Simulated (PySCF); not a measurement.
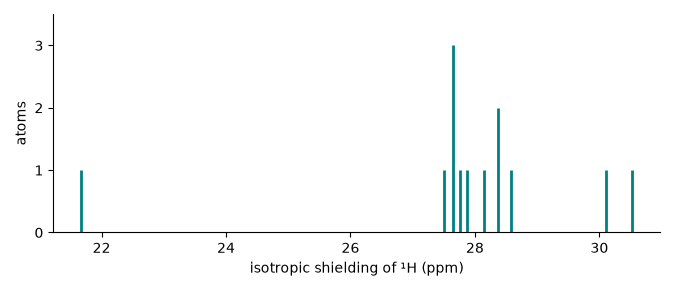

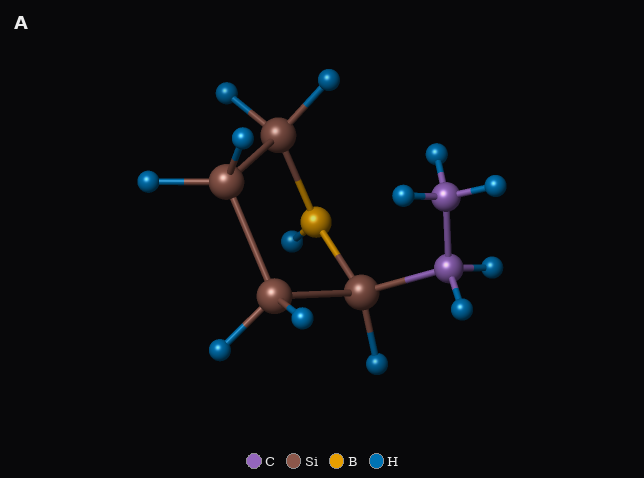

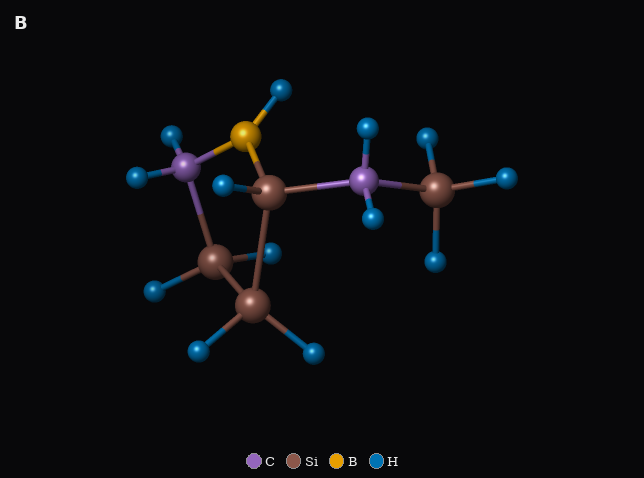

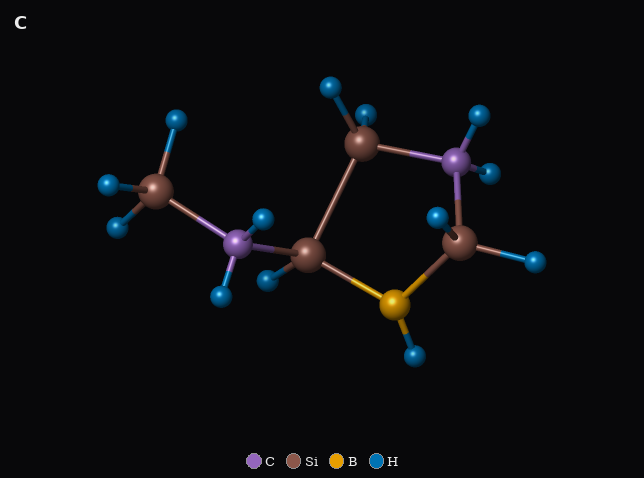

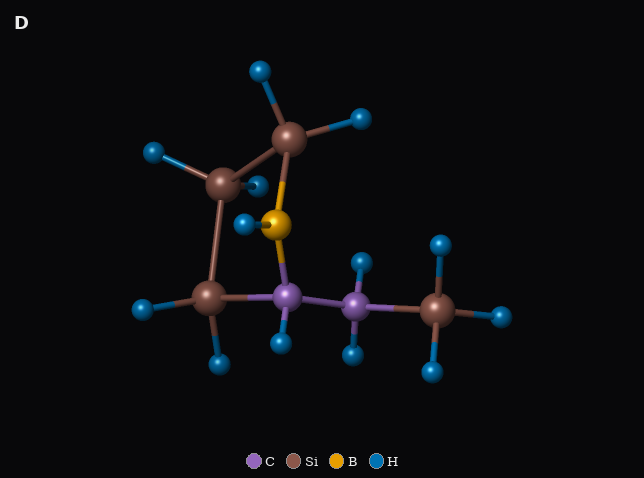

The sticks are computed shieldings of one of the molecules, for one fixed geometry (GFN2-xTB) with near-equal lines merged to their mean. Low shielding means a high chemical shift. Method: GIAO PBE0/pcSseg-1 NMR shielding, non-relativistic, gas phase (PySCF 2.14.0).

Question: Match the spectrum to a structure.

Answer: D, `[SiH3]C[C@H]1B[SiH2][SiH2][SiH2]1`. Its 13 H atoms give lines at 21.67, 27.50, 27.64 (3 atoms), 27.76, 27.87, 28.14, 28.37 (2 atoms), 28.59, 30.11, 30.53 ppm.

The geometry is semi-empirical. Around B, Si such bond lengths and angles can be off by a tenth of an ångström or more and by several degrees, and values that hang on the shape move with them.

Cost: 4 timed runs behind this (PBE0/pcSseg-1 NMR shielding; inputs of 20 atoms) needed 1.8 to 2.8 min of wall time each, on one thread of Intel Xeon at 2.5 GHz. The hosts were shared with other jobs, which can slow a run.
